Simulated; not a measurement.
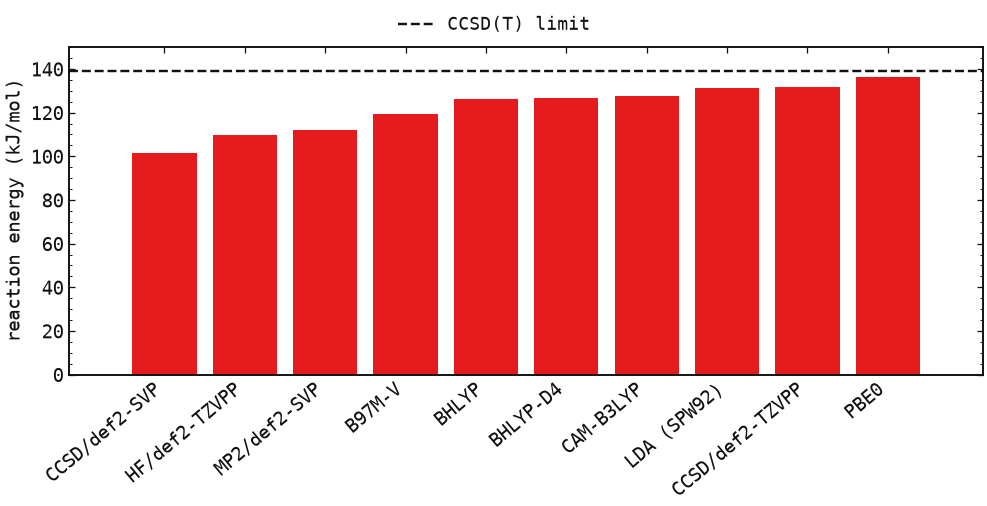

Electronic reaction energy of C₂H₇AlO ([CH3][Al]([CH3])[OH]) → C₂H₇AlO (CC[O][AlH2]) (SMILES in brackets) at several levels (functionals in def2-TZVPP unless a basis is named), isolated molecules at PBE0-D4 triple-zeta geometries, minima by their frequencies, no zero-point or thermal terms. The line is frozen-core CCSD(T) at the basis limit (MP2 extrapolated from triple and quadruple zeta, plus CCSD(T) less MP2 in a smaller set). No dispersion term is added to BHLYP, CAM-B3LYP and PBE0. The distance of CCSD/def2-SVP, MP2/def2-SVP and CCSD/def2-TZVPP to the limit includes basis error. The limit lies 5.4 kJ/mol from CCSD(T)/def2-TZVPP, so the line itself is uncertain by a part of that.

Which level comes closest to the line (CCSD(T) limit), and which misses most?

Answer. Closest PBE0 (136.4 kJ/mol), against 139.0 kJ/mol; farthest CCSD/def2-SVP (101.5 kJ/mol).

What range do the values span, the line included?

Answer. From 101.5 kJ/mol (CCSD/def2-SVP) to 139.0 kJ/mol (CCSD(T) limit).

Note: one conformer of each flexible molecule.
